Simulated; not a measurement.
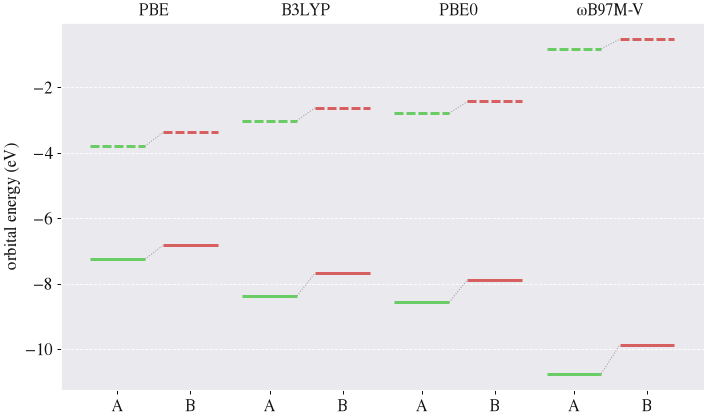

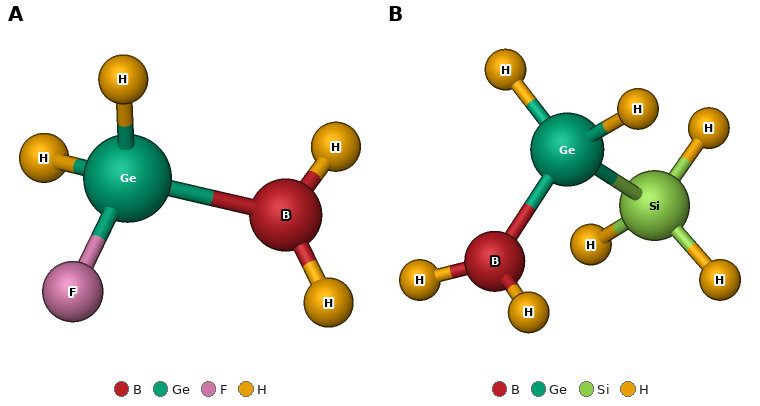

One change: A, BGeH₄F (SMILES [BH2][GeH2][F]), becomes B, BGeSiH₇ (SMILES [BH2][GeH2][SiH3]). F on Ge is replaced by SiH₃. HOMO (solid) and LUMO (dashed) computed in def2-TZVPP at PBE0-D4/def2-TZVP geometries, both minima by their frequencies, gas phase.

Question: What does the change do to HOMO and LUMO?

Answer: PBE: the HOMO rises by 0.42 eV, the LUMO rises by 0.42 eV, and the separation goes from 3.45 to 3.46 eV. B3LYP: the HOMO rises by 0.70 eV, the LUMO rises by 0.39 eV, and the separation goes from 5.36 to 5.05 eV. PBE0: the HOMO rises by 0.69 eV, the LUMO rises by 0.36 eV, and the separation goes from 5.78 to 5.45 eV. ωB97M-V: the HOMO rises by 0.86 eV, the LUMO rises by 0.28 eV, and the separation goes from 9.93 to 9.35 eV.

Question: Do the functionals agree on the effect?

Answer: They agree on the direction for both levels; the HOMO shift lies between 0.42 and 0.86 eV and the LUMO shift between 0.28 and 0.42 eV, while the separations themselves differ by up to 6.5 eV between functionals.
